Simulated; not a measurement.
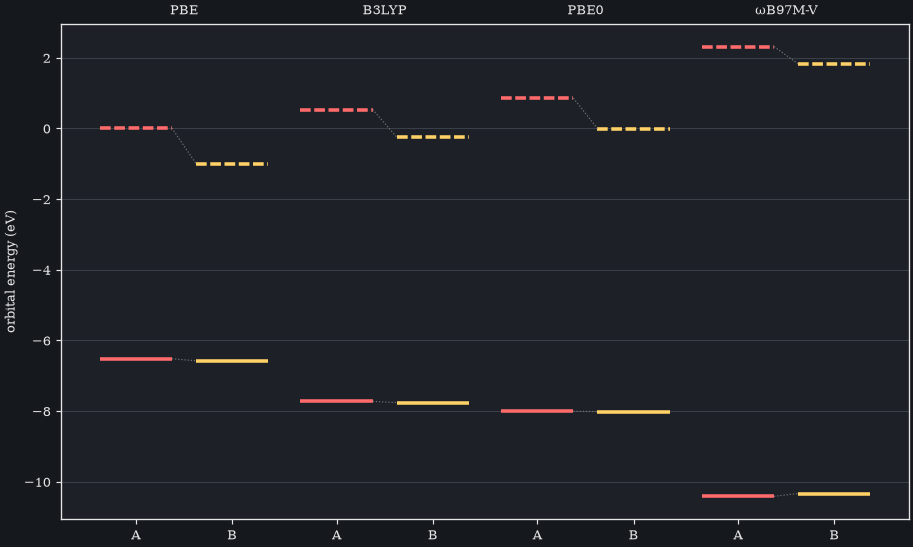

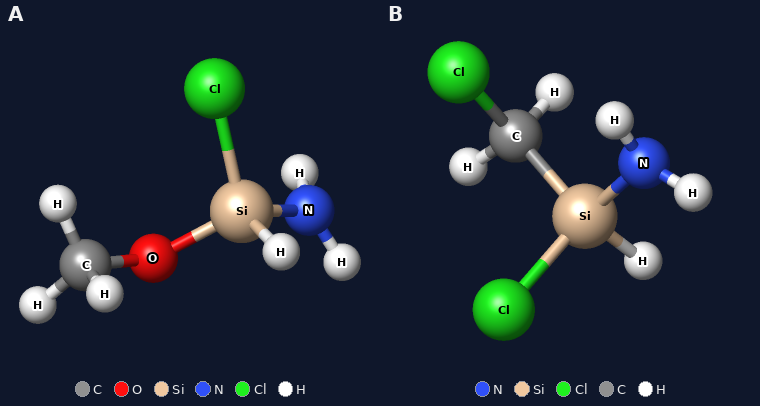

One change: A, CH₆ClNOSi (SMILES CO[Si@@H](N)Cl), becomes B, CH₅Cl₂NSi (SMILES N[Si@@H](Cl)CCl). CH₃O (bound through O) on Si is replaced by CH₂Cl (bound through C). HOMO (solid) and LUMO (dashed) computed in def2-TZVPP at PBE0-D4/def2-TZVP geometries, both minima by their frequencies, gas phase. Empty levels above zero depend strongly on the basis.

**What does the change do to HOMO and LUMO?**

PBE: the HOMO falls by 0.06 eV, the LUMO falls by 1.01 eV, and the separation goes from 6.53 to 5.58 eV. B3LYP: the HOMO falls by 0.03 eV, the LUMO falls by 0.78 eV, and the separation goes from 8.26 to 7.51 eV. PBE0: the HOMO hardly moves, the LUMO falls by 0.86 eV, and the separation goes from 8.86 to 8.01 eV. ωB97M-V: the HOMO rises by 0.08 eV, the LUMO falls by 0.49 eV, and the separation goes from 12.73 to 12.16 eV.

**Do the functionals agree on the effect?**

They agree on the larger shifts, and differ in sign only where the shift is under 0.1 eV; the HOMO shift lies between −0.06 and 0.08 eV and the LUMO shift between −1.01 and −0.49 eV, while the separations themselves differ by up to 6.6 eV between functionals.

Caveats: one conformer of each flexible molecule.
